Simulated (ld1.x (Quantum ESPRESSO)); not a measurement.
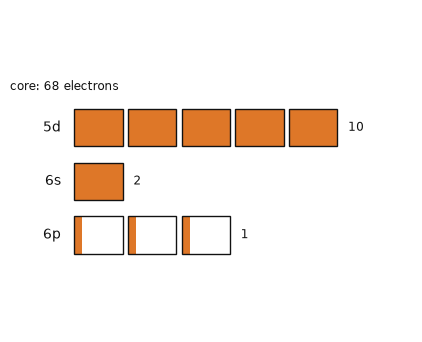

**Figure 1.** The valence shells of the reference configuration: a box for each of the 2l + 1 orbitals, shaded by the share of the shell that is filled, with the electron count at the right.

# Run report: Bi, pseudopotential generation

Bismuth (Bi, Z = 83), core [Xe] 4f14, reference valence 5d10 6s2 6p1 (an ion of charge +2), valence charge 15. Level asked for: PAW potential, PBE, scalar-relativistic, made with ld1.x (Quantum ESPRESSO) 7.5.

**The input**
```
 &input
   title='Bi', zed=83., rel=1, dft='PBE', iswitch=3,
   config='[Xe] 4f14 5d10 6s2 6p1',
   nld=3, rlderiv=2.45, eminld=-5.0, emaxld=5.0, deld=0.02
 /
 &inputp
   pseudotype=3, lpaw=.true., tm=.true., lloc=-1, rcloc=1.15,
   nlcc=.true., new_core_ps=.true., rcore=0.75,
   which_augfun='PSQ', rmatch_augfun_nc=.true.,
   file_pseudopw='Bi.UPF', file_wfcaegen='ae.wfc', file_wfcncgen='nc.wfc', file_beta='beta', file_chi='chi', file_wfcusgen='us.wfc'
 /
6
6S  1  0   2.00   0.00  1.30  1.50  0.0
6S  1  0   0.00  -0.25  1.30  1.50  0.0
6P  2  1   1.00   0.00  1.80  2.25  0.0
6P  2  1   0.00  -0.65  1.80  2.25  0.0
5D  3  2  10.00   0.00  1.75  2.00  0.0
5D  3  2   0.00  -2.95  1.75  2.00  0.0
 &test
   configts(1)='5d10 6s2 6p1'
 /
```

Hardware: 1 CPU thread, shared host.

Command:
```bash
ld1.x < Bi.in > Bi.out
```

**The program's output**
```
     Program LD1 v.7.5
     --------------------------- All-electron run ----------------------------

     Bi
     scalar relativistic calculation

     atomic number is 83.00
     dft =PBE   lsd =0 sic =0 latt =0  beta=0.20 tr2=1.0E-14
     Exchange-correlation= PBE
                           (   1   4   3   4   0   0   0)
     mesh =1283 r(mesh) = 100.09897 a.u. xmin = -7.00 dx = 0.01250
     1 Ry =  13.60569312 eV, c = 137.03599908

     n l     nl                  e(Ry)          e(Ha)          e(eV)
     1 0     1S 1( 2.00)     -6666.8111     -3333.4055    -90706.5857
     2 0     2S 1( 2.00)     -1198.8867      -599.4433    -16311.6839
     2 1     2P 1( 6.00)     -1025.4615      -512.7308    -13952.1146
     3 0     3S 1( 2.00)      -290.3807      -145.1903     -3950.8306
     3 1     3P 1( 6.00)      -240.8487      -120.4243     -3276.9131
     4 0     4S 1( 2.00)       -67.6502       -33.8251      -920.4283
     4 1     4P 1( 6.00)       -51.4258       -25.7129      -699.6841
     3 2     3D 1(10.00)      -191.1800       -95.5900     -2601.1367
     5 0     5S 1( 2.00)       -12.8885        -6.4442      -175.3567
     5 1     5P 1( 6.00)        -8.3361        -4.1680      -113.4183
     4 2     4D 1(10.00)       -32.9038       -16.4519      -447.6788
     4 3     4F 1(14.00)       -12.5100        -6.2550      -170.2075
     5 2     5D 1(10.00)        -3.2731        -1.6366       -44.5333
     6 0     6S 1( 2.00)        -2.2568        -1.1284       -30.7052
     6 1     6P 1( 1.00)        -1.4107        -0.7054       -19.1942

     final scf error:  1.1E-15 reached in  21 iterations

     Etot =  -43059.849300 Ry,  -21529.924650 Ha, -585859.095501 eV

     Ekin =   48863.019663 Ry,   24431.509831 Ha,  664815.250594 eV
     Encl = -107553.805002 Ry,  -53776.902501 Ha,-1463344.065070 eV
     Eh   =   16419.069537 Ry,    8209.534769 Ha,  223392.821486 eV
     Exc  =    -788.133498 Ry,    -394.066749 Ha,  -10723.102511 eV

     normalization and overlap integrals

     s(1S/1S) =  1.000000  <r> =   0.0158  <r2> =    0.0003  r(max) =   0.0096
     s(2S/2S) =  1.000000  <r> =   0.0665  <r2> =    0.0052  r(max) =   0.0561
     s(2P/2P) =  1.000000  <r> =   0.0605  <r2> =    0.0045  r(max) =   0.0471
     s(3S/3S) =  1.000000  <r> =   0.1716  <r2> =    0.0337  r(max) =   0.1582
     s(3P/3P) =  1.000000  <r> =   0.1737  <r2> =    0.0350  r(max) =   0.1582
     s(4S/4S) =  1.000000  <r> =   0.3770  <r2> =    0.1603  r(max) =   0.3565
     s(4P/4P) =  1.000000  <r> =   0.4026  <r2> =    0.1841  r(max) =   0.3748
     s(3D/3D) =  1.000000  <r> =   0.1575  <r2> =    0.0290  r(max) =   0.1295
     s(5S/5S) =  1.000000  <r> =   0.8308  <r2> =    0.7729  r(max) =   0.7739
     s(5P/5P) =  1.000000  <r> =   0.9479  <r2> =    1.0123  r(max) =   0.8553
     s(4D/4D) =  1.000000  <r> =   0.4225  <r2> =    0.2059  r(max) =   0.3795
     s(4F/4F) =  1.000000  <r> =   0.4410  <r2> =    0.2321  r(max) =   0.3434
     s(5D/5D) =  1.000000  <r> =   1.2257  <r2> =    1.7335  r(max) =   1.0316
     s(6S/6S) =  1.000000  <r> =   2.0675  <r2> =    4.7929  r(max) =   1.8334
     s(6P/6P) =  1.000000  <r> =   2.6218  <r2> =    7.7404  r(max) =   2.2675

     ------------------------ End of All-electron run ------------------------

     --------------------- Generating PAW atomic setup --------------------

      Generating local potential from pseudized AE potential:
      Matching radius rcloc =   1.1500

      Local pseudo, rcloc= 1.140 Estimated cut-off energy=    18.90 Ry

      Computing core charge for nlcc:

       r > 0.75 : true rho core
      Core charge pseudized with two Bessel functions
      Integrated core pseudo-charge :  26.74
      Wfc-us  6S rcutus= 1.501  Estimated cut-off energy=    52.27 Ry
      Wfc-us  6S rcutus= 1.501  Estimated cut-off energy=    19.20 Ry
      Wfc-us  6P rcutus= 2.239  Estimated cut-off energy=    14.84 Ry
      Wfc-us  6P rcutus= 2.239  Estimated cut-off energy=    15.99 Ry
      Wfc-us  5D rcutus= 1.976  Estimated cut-off energy=    31.12 Ry
      Wfc-us  5D rcutus= 1.976  Estimated cut-off energy=    35.44 Ry

     Required augmentation: PSQ   radius:    2.250000

     Q pseudized with Bessel functions
     Expected ecutrho=     145.3020 due to l1=  0   l2=  2

     Estimated PAW energy = -904.389536 Ryd

     The PAW screened D coefficients
    16.98575     3.62564     0.00000     0.00000     0.00000     0.00000
     3.62564     1.44801     0.00000     0.00000     0.00000     0.00000
     0.00000     0.00000     1.18515     1.11152     0.00000     0.00000
     0.00000     0.00000     1.11152     1.04388     0.00000     0.00000
     0.00000     0.00000     0.00000     0.00000    -1.18997    -0.58045
     0.00000     0.00000     0.00000     0.00000    -0.58045    -0.28061

     The PAW descreened D coefficients (US)
    -1.84416     1.84801     0.00000     0.00000     0.00000     0.00000
     1.84801     4.27762     0.00000     0.00000     0.00000     0.00000
     0.00000     0.00000     2.29712     1.99305     0.00000     0.00000
     0.00000     0.00000     1.99305     1.72311     0.00000     0.00000
     0.00000     0.00000     0.00000     0.00000     7.02875     4.49022
     0.00000     0.00000     0.00000     0.00000     4.49022     2.58701

     ------------------- End of pseudopotential generation -------------------

     --------------------------- All-electron run ----------------------------

     Bi
     scalar relativistic calculation

     atomic number is 83.00
     dft = SLA  PW   PBX  PBC   lsd =0 sic =0 latt =0  beta=0.20 tr2=1.0E-14
     Exchange-correlation=  SLA  PW   PBX  PBC
                           (   1   4   3   4   0   0   0)
     mesh =1283 r(mesh) = 100.09897 a.u. xmin = -7.00 dx = 0.01250
     1 Ry =  13.60569312 eV, c = 137.03599908

     n l     nl                  e(Ry)          e(Ha)          e(eV)
     1 0     1S 1( 2.00)     -6666.8111     -3333.4055    -90706.5857
     2 0     2S 1( 2.00)     -1198.8867      -599.4433    -16311.6839
     2 1     2P 1( 6.00)     -1025.4615      -512.7308    -13952.1146
     3 0     3S 1( 2.00)      -290.3807      -145.1903     -3950.8306
     3 1     3P 1( 6.00)      -240.8487      -120.4243     -3276.9131
     4 0     4S 1( 2.00)       -67.6502       -33.8251      -920.4283
     4 1     4P 1( 6.00)       -51.4258       -25.7129      -699.6841
     3 2     3D 1(10.00)      -191.1800       -95.5900     -2601.1367
     5 0     5S 1( 2.00)       -12.8885        -6.4442      -175.3567
     5 1     5P 1( 6.00)        -8.3361        -4.1680      -113.4183
     4 2     4D 1(10.00)       -32.9038       -16.4519      -447.6788
     4 3     4F 1(14.00)       -12.5100        -6.2550      -170.2075
     5 2     5D 1(10.00)        -3.2731        -1.6366       -44.5333
     6 0     6S 1( 2.00)        -2.2568        -1.1284       -30.7052
     6 1     6P 1( 1.00)        -1.4107        -0.7054       -19.1942

     final scf error:  1.1E-15 reached in  21 iterations

     Etot =  -43059.849300 Ry,  -21529.924650 Ha, -585859.095501 eV

     Ekin =   48863.019663 Ry,   24431.509831 Ha,  664815.250594 eV
     Encl = -107553.805002 Ry,  -53776.902501 Ha,-1463344.065070 eV
     Eh   =   16419.069537 Ry,    8209.534769 Ha,  223392.821486 eV
     Exc  =    -788.133498 Ry,    -394.066749 Ha,  -10723.102511 eV

     normalization and overlap integrals

     s(1S/1S) =  1.000000  <r> =   0.0158  <r2> =    0.0003  r(max) =   0.0096
     s(2S/2S) =  1.000000  <r> =   0.0665  <r2> =    0.0052  r(max) =   0.0561
     s(2P/2P) =  1.000000  <r> =   0.0605  <r2> =    0.0045  r(max) =   0.0471
     s(3S/3S) =  1.000000  <r> =   0.1716  <r2> =    0.0337  r(max) =   0.1582
     s(3P/3P) =  1.000000  <r> =   0.1737  <r2> =    0.0350  r(max) =   0.1582
     s(4S/4S) =  1.000000  <r> =   0.3770  <r2> =    0.1603  r(max) =   0.3565
     s(4P/4P) =  1.000000  <r> =   0.4026  <r2> =    0.1841  r(max) =   0.3748
     s(3D/3D) =  1.000000  <r> =   0.1575  <r2> =    0.0290  r(max) =   0.1295
     s(5S/5S) =  1.000000  <r> =   0.8308  <r2> =    0.7729  r(max) =   0.7739
     s(5P/5P) =  1.000000  <r> =   0.9479  <r2> =    1.0123  r(max) =   0.8553
     s(4D/4D) =  1.000000  <r> =   0.4225  <r2> =    0.2059  r(max) =   0.3795
     s(4F/4F) =  1.000000  <r> =   0.4410  <r2> =    0.2321  r(max) =   0.3434
     s(5D/5D) =  1.000000  <r> =   1.2257  <r2> =    1.7335  r(max) =   1.0316
     s(6S/6S) =  1.000000  <r> =   2.0675  <r2> =    4.7929  r(max) =   1.8334
     s(6P/6P) =  1.000000  <r> =   2.6218  <r2> =    7.7404  r(max) =   2.2675

     ------------------------ End of All-electron run ------------------------

     Computing logarithmic derivative in   2.45943

       Warning: n=1, l=0 expected 0 nodes, found 1
       Setting wfc to zero for this iteration
       (This warning will only be printed once per wavefunction)

       Zero norm: self consistency problem; state:  2 (l=  0, j=0.0)

       Warning: n=3, l=2 expected 0 nodes, found 1
       Setting wfc to zero for this iteration
       (This warning will only be printed once per wavefunction)

       Zero norm: self consistency problem; state:  2 (l=  0, j=0.0)

       Warning: n=2, l=1 expected 0 nodes, found 1
       Setting wfc to zero for this iteration
       (This warning will only be printed once per wavefunction)

       Zero norm: self consistency problem; state:  2 (l=  0, j=0.0)
       Zero norm: self consistency problem; state:  2 (l=  0, j=0.0)
       Zero norm: self consistency problem; state:  2 (l=  0, j=0.0)
       Zero norm: self consistency problem; state:  2 (l=  0, j=0.0)
       Zero norm: self consistency problem; state:  2 (l=  0, j=0.0)
       Zero norm: self consistency problem; state:  2 (l=  0, j=0.0)
       Zero norm: self consistency problem; state:  2 (l=  0, j=0.0)
       Zero norm: self consistency problem; state:  2 (l=  0, j=0.0)
       Zero norm: self consistency problem; state:  2 (l=  0, j=0.0)
       Zero norm: self consistency problem; state:  2 (l=  0, j=0.0)
       Zero norm: self consistency problem; state:  2 (l=  0, j=0.0)
       Zero norm: self consistency problem; state:  2 (l=  0, j=0.0)
       Zero norm: self consistency problem; state:  2 (l=  0, j=0.0)
       Zero norm: self consistency problem; state:  2 (l=  0, j=0.0)
       Zero norm: self consistency problem; state:  2 (l=  0, j=0.0)
       Zero norm: self consistency problem; state:  2 (l=  0, j=0.0)
       Zero norm: self consistency problem; state:  2 (l=  0, j=0.0)
       Zero norm: self consistency problem; state:  2 (l=  0, j=0.0)
       Zero norm: self consistency problem; state:  2 (l=  0, j=0.0)
       Zero norm: self consistency problem; state:  2 (l=  0, j=0.0)
       Zero norm: self consistency problem; state:  2 (l=  0, j=0.0)
       Zero norm: self consistency problem; state:  2 (l=  0, j=0.0)
       Zero norm: self consistency problem; state:  2 (l=  0, j=0.0)
       Zero norm: self consistency problem; state:  2 (l=  0, j=0.0)
       Zero norm: self consistency problem; state:  2 (l=  0, j=0.0)
       Zero norm: self consistency problem; state:  2 (l=  0, j=0.0)
       Zero norm: self consistency problem; state:  2 (l=  0, j=0.0)
       Zero norm: self consistency problem; state:  2 (l=  0, j=0.0)
       Zero norm: self consistency problem; state:  2 (l=  0, j=0.0)
       Zero norm: self consistency problem; state:  2 (l=  0, j=0.0)
       Zero norm: self consistency problem; state:  2 (l=  0, j=0.0)
       Zero norm: self consistency problem; state:  2 (l=  0, j=0.0)
       Zero norm: self consistency problem; state:  2 (l=  0, j=0.0)
       Zero norm: self consistency problem; state:  2 (l=  0, j=0.0)
       Zero norm: self consistency problem; state:  2 (l=  0, j=0.0)
       Zero norm: self consistency problem; state:  2 (l=  0, j=0.0)
       Zero norm: self consistency problem; state:  2 (l=  0, j=0.0)
       Zero norm: self consistency problem; state:  2 (l=  0, j=0.0)
       Zero norm: self consistency problem; state:  2 (l=  0, j=0.0)
       Zero norm: self consistency problem; state:  2 (l=  0, j=0.0)
       Zero norm: self consistency problem; state:  2 (l=  0, j=0.0)
       Zero norm: self consistency problem; state:  2 (l=  0, j=0.0)
       Zero norm: self consistency problem; state:  2 (l=  0, j=0.0)

 %%%%%%%%%%%%%%%%%%%%%%%%%%%%%%%%%%%%%%%%%%%%%%%%%%%%%%%%%%%%%%%%%%%%%%%%%%%%%%
     Error in routine run_pseudo (1):
     Errors in PS-KS equation
 %%%%%%%%%%%%%%%%%%%%%%%%%%%%%%%%%%%%%%%%%%%%%%%%%%%%%%%%%%%%%%%%%%%%%%%%%%%%%%

     stopping ...
```

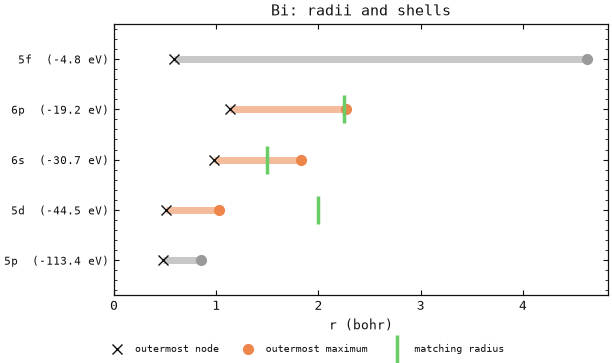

**Figure 2.** Outer shells of the all-electron reference atom: each bar runs from the outermost node (or the nucleus) to the outermost maximum of u(r); the tick is the radius chosen for the pseudo-wave. Shells without a tick have no pseudo-wave of their own. Levels, nodes and maxima are from ld1.x, scalar-relativistic.

- Radii against the shells: 5d: 2.00 bohr, outside the maximum; 6s: 1.50 bohr, between node and maximum; 6p: 2.25 bohr, between node and maximum.

**What the run reported**

| quantity | value |
| --- | --- |
| outcome | ended with an error |
| wall time | 1.8 s |

**Diagnosis**

The generator stopped with the message “run_pseudo: Errors in PS-KS equation”. In words: the pseudo-atom solver did not find the valence states with the expected number of nodes, which is the usual sign of a ghost state.
